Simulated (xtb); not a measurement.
# Frequency calculation, with input and output: C2H6InO

C2H6InO, multiplicity 2, SMILES [CH2][In]([CH3])[OH], computed with GFN1-xTB (xtb 6.7.1 later snapshot).

The geometry was optimised with GFN1-xTB.

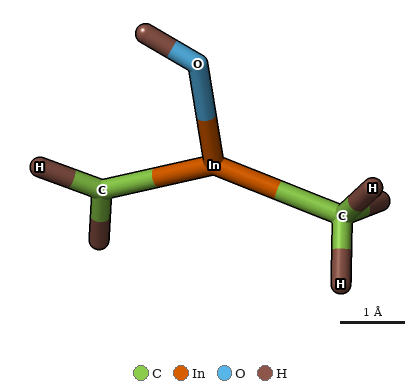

Figure 1. The input geometry (stick view, seen at a tilt). Sticks mark near contacts.

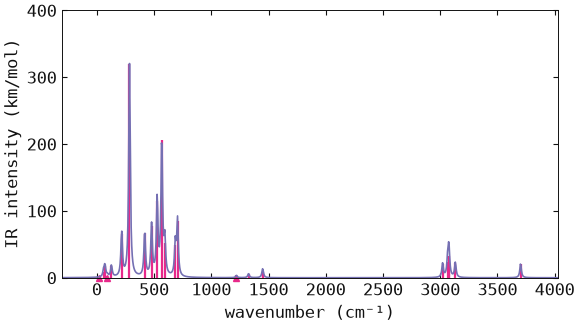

Figure 2. Harmonic infrared spectrum, unscaled: sticks (degenerate modes added up, dark ones marked on the axis) with a Lorentzian envelope of 16 cm⁻¹ full width, scaled to the tallest stick. 24 modes from 19 to 3702 cm⁻¹, none imaginary. The strongest line is at 286 cm⁻¹ (320 km/mol).

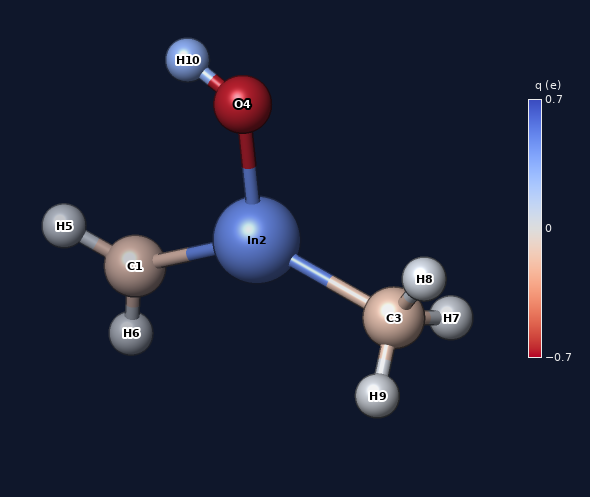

Figure 3. Mulliken charges, as the colour of each atom (ball-and-stick view, seen at a tilt; atoms are numbered from 1 in the order of the input). By element: C −0.15 to −0.14, In +0.47, O −0.67 and H +0.03 to +0.31 e.

The input and output of the run follow.

Input file (input.xyz):
```
10
C2H6InO
C     -1.65023400     1.32839100    -0.76050300
In     0.06035500     0.10236600    -0.19064000
C      0.57915500    -1.35263200     1.37400100
O      1.60590000     0.32246700    -1.48170100
H     -1.54690100     2.19056500    -1.40743300
H     -2.58494600     1.32082400    -0.21343200
H      0.02308600    -2.27755000     1.22174600
H      1.64355600    -1.57528100     1.33345900
H      0.33915600    -0.96522900     2.36341700
H      1.53088300     0.90608000    -2.23893300
```

File detailed.inp:
```
$hess
   step=0.0002
$end
```

Run as:
```bash
xtb input.xyz -I detailed.inp --uhf 1 --gfn 1 --hess | tee run.log
```

The program's output:
```
* xtb version 6.7.1
   ID    Z sym.   atoms
    1    6 C      1, 3
    2   49 In     2
    3    8 O      4
    4    1 H      5-10

           -------------------------------------------------
          |                Calculation Setup                |
           -------------------------------------------------

          program call               : xtb input.xyz -I detailed.inp --uhf 1 --gfn 1 --hess
          coordinate file            : input.xyz
          omp threads                :                     1

           -------------------------------------------------
          |                 G F N 1 - x T B                 |
           -------------------------------------------------

      * Hamiltonian:
        H0-scaling (s, p, d)           1.850000    2.250000    2.000000
        zeta-weighting                 0.000000
      * Dispersion:
        s8                             2.400000
        a1                             0.630000
        a2                             5.000000
        s9                             0.000000
      * Repulsion:
        kExp                           1.500000
        rExp                           1.000000
      * Coulomb:
        alpha                          2.000000
        third order                    atomic
        anisotropic                    false
      * Halogen bond correction:
        rad-scale                      1.300000
        damping                        0.440000

          ...................................................
          :                      SETUP                      :
          :.................................................:
          :  # basis functions                  34          :
          :  # atomic orbitals                  33          :
          :  # shells                           21          :
          :  # electrons                        23          :
          :  # halogen bonds                     0          :
          :  max. iterations                   250          :
          :  Hamiltonian                  GFN1-xTB          :
          :  restarted?                      false          :
          :  GBSA solvation                  false          :
          :  PC potential                    false          :
          :  electronic temp.          300.0000000     K    :
          :  accuracy                    1.0000000          :
          :  -> integral cutoff          0.2500000E+02      :
          :  -> integral neglect         0.1000000E-07      :
          :  -> SCF convergence          0.1000000E-05 Eh   :
          :  -> wf. convergence          0.2000000E-04 e    :
          :  Broyden damping             0.4000000          :
          :  net charge                          0          :
          :  unpaired electrons                  1          :
          ...................................................

 iter      E             dE          RMSdq      gap      omega  full diag
   1    -13.6568588 -0.136569E+02  0.702E+00    3.37       0.0  T
   2    -13.6747160 -0.178572E-01  0.422E+00    3.71       1.0  T
   3    -13.6749273 -0.211251E-03  0.560E-01    3.69       1.0  T
   4    -13.6754323 -0.504989E-03  0.943E-02    3.77       1.0  T
   5    -13.6755106 -0.783571E-04  0.280E-02    3.71       1.1  T
   6    -13.6755145 -0.383185E-05  0.793E-03    3.72       4.0  T
   7    -13.6755147 -0.190756E-06  0.564E-04    3.72      56.0  T
   8    -13.6755147 -0.921517E-09  0.124E-04    3.72     254.5  T
   9    -13.6755147 -0.108278E-09  0.241E-05    3.72    1312.9  T

   *** convergence criteria satisfied after 9 iterations ***

         #    Occupation            Energy/Eh            Energy/eV
      -------------------------------------------------------------
         1        2.0000           -0.7061875             -19.2163
       ...           ...                  ...                  ...
         6        2.0000           -0.5066650             -13.7871
         7        2.0000           -0.5061150             -13.7721
         8        2.0000           -0.5002469             -13.6124
         9        2.0000           -0.4358533             -11.8602
        10        2.0000           -0.4320596             -11.7569
        11        2.0000           -0.4098840             -11.1535
        12        1.0000           -0.3577501              -9.7349 (HOMO)
        13                         -0.2209962              -6.0136 (LUMO)
        14                         -0.1397876              -3.8038
        15                         -0.1363638              -3.7106
        16                         -0.1294056              -3.5213
        17                         -0.1253509              -3.4110
       ...                                ...                  ...
        33                          0.6129583              16.6794
      -------------------------------------------------------------
                  HL-Gap            0.1367539 Eh            3.7213 eV
             Fermi-level           -0.3365951 Eh           -9.1592 eV

 SCC (total)                   0 d,  0 h,  0 min,  0.006 sec
 SCC setup                      ...        0 min,  0.000 sec (  1.078%)
 Dispersion                     ...        0 min,  0.000 sec (  0.721%)
 classical contributions        ...        0 min,  0.000 sec (  0.117%)
 integral evaluation            ...        0 min,  0.001 sec ( 22.825%)
 iterations                     ...        0 min,  0.002 sec ( 33.008%)
 molecular gradient             ...        0 min,  0.003 sec ( 39.753%)
 printout                       ...        0 min,  0.000 sec (  2.285%)

         :::::::::::::::::::::::::::::::::::::::::::::::::::::
         ::                     SUMMARY                     ::
         :::::::::::::::::::::::::::::::::::::::::::::::::::::
         :: total energy             -13.557793407469 Eh    ::
         :: gradient norm              0.000051405551 Eh/a0 ::
         :: HOMO-LUMO gap              3.721262335807 eV    ::
         ::.................................................::
         :: SCC energy               -13.675514667542 Eh    ::
         :: -> electrostatic           0.067520097969 Eh    ::
         :: repulsion energy           0.120122439424 Eh    ::
         :: dispersion energy         -0.002401179350 Eh    ::
         :: halogen bond corr.         0.000000000000 Eh    ::
         :: add. restraining           0.000000000000 Eh    ::
         :: total charge               0.000000000000 e     ::
         :::::::::::::::::::::::::::::::::::::::::::::::::::::

           -------------------------------------------------
          |                Numerical Hessian                |
           -------------------------------------------------
step length          :   0.00020
SCC accuracy         :   0.30000
Hessian scale factor :   1.00000
frozen atoms in %    :   0.00000    0
RMS gradient         :   0.00005
estimated CPU  time      0.00 min

writing file <hessian>, containing the non-mass-weighted Hessian matrix in atomic units (Eₕ/Bohr²).

 projected vibrational frequencies (cm⁻¹)
eigval :       -0.00     0.00     0.00     0.00     0.00     0.00
eigval :       18.99    59.36    71.18    92.46   127.86   217.09
eigval :      285.57   418.51   478.48   527.50   567.58   593.84
eigval :      685.64   705.07  1219.85  1325.68  1447.55  1451.25
eigval :     3020.92  3065.03  3074.47  3078.81  3132.31  3702.21
           -------------------------------------------------
          |                Property Printout                |
           -------------------------------------------------

    * Orbital Energies and Occupations

         #    Occupation            Energy/Eh            Energy/eV
      -------------------------------------------------------------
         1        2.0000           -0.7061873             -19.2163
         2        2.0000           -0.6481034             -17.6358
         3        2.0000           -0.6036863             -16.4271
         4        2.0000           -0.5775542             -15.7161
         5        2.0000           -0.5117571             -13.9256
         6        2.0000           -0.5066652             -13.7871
         7        2.0000           -0.5061153             -13.7721
         8        2.0000           -0.5002470             -13.6124
         9        2.0000           -0.4358529             -11.8602
        10        2.0000           -0.4320593             -11.7569
        11        2.0000           -0.4098843             -11.1535
        12        1.0000           -0.3577504              -9.7349 (HOMO)
        13                         -0.2209964              -6.0136 (LUMO)
        14                         -0.1397877              -3.8038
        15                         -0.1363638              -3.7106
        16                         -0.1294056              -3.5213
        17                         -0.1253510              -3.4110
        18                         -0.1216608              -3.3106
        19                         -0.1031260              -2.8062
        20                         -0.0789946              -2.1496
        21                         -0.0724869              -1.9725
        22                         -0.0147077              -0.4002
        23                          0.0081679               0.2223
       ...                                ...                  ...
        33                          0.6129582              16.6794
      -------------------------------------------------------------
                  HL-Gap            0.1367540 Eh            3.7213 eV
             Fermi-level           -0.3365954 Eh           -9.1592 eV

  Mulliken/CM5 charges         n(s)   n(p)   n(d)
     1     -0.14656 -0.25209   1.111  3.036  0.000
     2      0.47161  0.51698   1.550  0.877  0.101
     3     -0.14193 -0.29337   0.995  3.147  0.000
     4     -0.66694 -0.88349   1.653  5.013  0.000
     5      0.03523  0.08642   0.965  0.000  0.000
     6      0.02730  0.07823   0.973  0.000  0.000
     7      0.03263  0.08379   0.967  0.000  0.000
     8      0.04762  0.09932   0.952  0.000  0.000
     9      0.02865  0.07974   0.971  0.000  0.000
    10      0.31238  0.48446   0.688  0.000  0.000

Wiberg/Mayer (AO) data.
largest (>0.10) Wiberg bond orders for each atom

 ---------------------------------------------------------------------------
     #   Z sym  total        # sym  WBO       # sym  WBO       # sym  WBO
 ---------------------------------------------------------------------------
     1   6      3.102 --     6      0.985     5      0.982     2      0.740
                             3      0.270     4      0.120
     2  49      2.332 --     4      0.825     1      0.740     3      0.665
     3   6      3.988 --     9      0.978     8      0.977     7      0.975
                             2      0.665     1      0.270     4      0.106
     4   8      1.951 --    10      0.891     2      0.825     1      0.120
                             3      0.106
     5   1      1.006 --     1      0.982
     6   1      1.008 --     1      0.985
     7   1      1.004 --     3      0.975
     8   1      1.000 --     3      0.977
     9   1      1.005 --     3      0.978
    10   1      0.907 --     4      0.891
 ---------------------------------------------------------------------------

Topologies differ in total number of bonds
Writing topology from bond orders to xtbtopo.mol

 dipole moment from electron density (au)
     X       Y       Z
  -1.0846   0.3300   0.4569  total (Debye):    3.107

           -------------------------------------------------
          |               Frequency Printout                |
           -------------------------------------------------
 projected vibrational frequencies (cm⁻¹)
eigval :       -0.00     0.00     0.00     0.00     0.00     0.00
eigval :       18.99    59.36    71.18    92.46   127.86   217.09
eigval :      285.57   418.51   478.48   527.50   567.58   593.84
eigval :      685.64   705.07  1219.85  1325.68  1447.55  1451.25
Molecule has no symmetry elements
It seems to be the C1 point group
eigval :     3020.92  3065.03  3074.47  3078.81  3132.31  3702.21
 reduced masses (amu)
    1:      5.27    2:     11.71    3:      8.96    4:      9.52    5:      3.66    6:      4.67
    7:      1.04    8:      1.08    9:      4.76   10:      3.11   11:      3.64   12:      1.25
   13:      1.09   14:      7.46   15:      5.37   16:      4.23   17:      1.14   18:      1.18
   19:      1.16   20:      1.17   21:      1.21   22:      1.12   23:      1.07   24:      1.07
   25:      1.03   26:      1.10   27:      1.05   28:      1.10   29:      1.11   30:      1.07
 IR intensities (km·mol⁻¹)
    1:      2.40    2:      0.35    3:      0.88    4:      0.21    5:      0.48    6:      1.22
    7:      0.07    8:      9.07    9:     17.58   10:      2.84   11:     17.62   12:     66.06
   13:    320.46   14:     67.53   15:     77.04   16:    114.72   17:    206.32   18:     52.36
   19:     48.58   20:     84.71   21:      3.45   22:      6.19   23:      8.58   24:      5.62
   25:     20.71   26:     23.56   27:     32.58   28:     14.20   29:     22.33   30:     21.11
 Raman intensities (Ä⁴*amu⁻¹)
    1:      0.00    2:      0.00    3:      0.00    4:      0.00    5:      0.00    6:      0.00
    7:      0.00    8:      0.00    9:      0.00   10:      0.00   11:      0.00   12:      0.00
   13:      0.00   14:      0.00   15:      0.00   16:      0.00   17:      0.00   18:      0.00
   19:      0.00   20:      0.00   21:      0.00   22:      0.00   23:      0.00   24:      0.00
   25:      0.00   26:      0.00   27:      0.00   28:      0.00   29:      0.00   30:      0.00
 output can be read by thermo (or use thermo option).
 writing <g98.out> molden fake output.
 recommended (thermochemical) frequency scaling factor: 1.0
           -------------------------------------------------
          |             Thermodynamic Functions             |
           -------------------------------------------------

c1  symmetry found (for desy threshold:  0.10E+00) used in thermo

          ...................................................
          :                      SETUP                      :
          :.................................................:
          :  # frequencies                          24      :
          :  # imaginary freq.                       0      :
          :  linear?                             false      :
          :  only rotor calc.                    false      :
          :  symmetry                               c1      :
          :  rotational number                       1      :
          :  scaling factor                  1.0000000      :
          :  rotor cutoff                   50.0000000 cm⁻¹ :
          :  imag. cutoff                  -20.0000000 cm⁻¹ :
          :.................................................:

    mode    ω/cm⁻¹     T·S(HO)/kcal·mol⁻¹    T·S(FR)/kcal·mol⁻¹   T·S(vib)
   ------------------------------------------------------------------------
       1     18.99    -2.00864 (  2.04%)    -1.34160 ( 97.96%)    -1.35520
       2     59.36    -1.33526 ( 66.51%)    -1.00518 ( 33.49%)    -1.22472
       3     71.18    -1.22852 ( 80.42%)    -0.95147 ( 19.58%)    -1.17427
       4     92.46    -1.07552 ( 92.12%)    -0.87407 (  7.88%)    -1.05965
       5    127.86    -0.88787 ( 97.72%)    -0.77814 (  2.28%)    -0.88536
       6    217.09    -0.59129 ( 99.72%)    -0.62143 (  0.28%)    -0.59138
       7    285.57    -0.44725 ( 99.91%)    -0.54024 (  0.09%)    -0.44733
   ------------------------------------------------------------------------

   temp. (K)  partition function   enthalpy   heat capacity  entropy
                                   cal/mol     cal/K/mol   cal/K/mol   J/K/mol
 298.15  VIB  0.333E+04             3927.497     19.979     26.488
         ROT  0.129E+06              888.727      2.981     26.372
         INT  0.432E+09             4816.224     22.960     52.861
         TR   0.624E+26             1481.212      4.968     41.135
         TOT                        6297.4364    27.9278    93.9962   393.2799

       T/K    H(0)-H(T)+PV         H(T)/Eh          T*S/Eh         G(T)/Eh
   ------------------------------------------------------------------------
    298.15    0.100356E-01    0.769390E-01    0.446606E-01    0.322784E-01
   ------------------------------------------------------------------------

         :::::::::::::::::::::::::::::::::::::::::::::::::::::
         ::                  THERMODYNAMIC                  ::
         :::::::::::::::::::::::::::::::::::::::::::::::::::::
         :: total free energy         -13.525514964721 Eh   ::
         ::.................................................::
         :: total energy              -13.557793407472 Eh   ::
         :: zero point energy           0.066903444430 Eh   ::
         :: G(RRHO) w/o ZPVE           -0.034625001679 Eh   ::
         :: G(RRHO) contrib.            0.032278442751 Eh   ::
         :::::::::::::::::::::::::::::::::::::::::::::::::::::

           -------------------------------------------------
          | TOTAL ENERGY              -13.557793407472 Eh   |
          | TOTAL ENTHALPY            -13.480854359305 Eh   |
          | TOTAL FREE ENERGY         -13.525514964721 Eh   |
          | GRADIENT NORM               0.000051456932 Eh/α |
          | HOMO-LUMO GAP               3.721265290790 eV   |
           -------------------------------------------------

------------------------------------------------------------------------
------------------------------------------------------------------------
 total:
 *  cpu-time:     0 d,  0 h,  0 min,  0.298 sec
 * ratio c/w:     1.000 speedup
 SCF:
 *  cpu-time:     0 d,  0 h,  0 min,  0.006 sec
 * ratio c/w:     1.000 speedup
 analytical hessian:
 *  cpu-time:     0 d,  0 h,  0 min,  0.286 sec
 * ratio c/w:     1.000 speedup
```

Standard error:
```
normal termination of xtb
```

Results in brief:

```json
{"quantity": "outcome", "value": "converged"}
{"quantity": "electrons treated", "value": "23"}
{"quantity": "total energy", "value": "−13.557793 hartree"}
{"quantity": "dispersion energy", "value": "−0.002401 hartree"}
{"quantity": "basis functions", "value": "34"}
{"quantity": "zero-point energy", "value": "0.066903 hartree"}
{"quantity": "dipole moment", "value": "3.11 D"}
{"quantity": "wavenumbers, lowest and highest", "value": "19 and 3702 cm⁻¹"}
{"quantity": "hardware", "value": "1 thread of Arm Neoverse V1, 24 GiB of memory available, shared host"}
{"quantity": "peak memory", "value": "0.073 GiB"}
```

Also noted for this run: no spin polarisation: high-spin states lie too high.
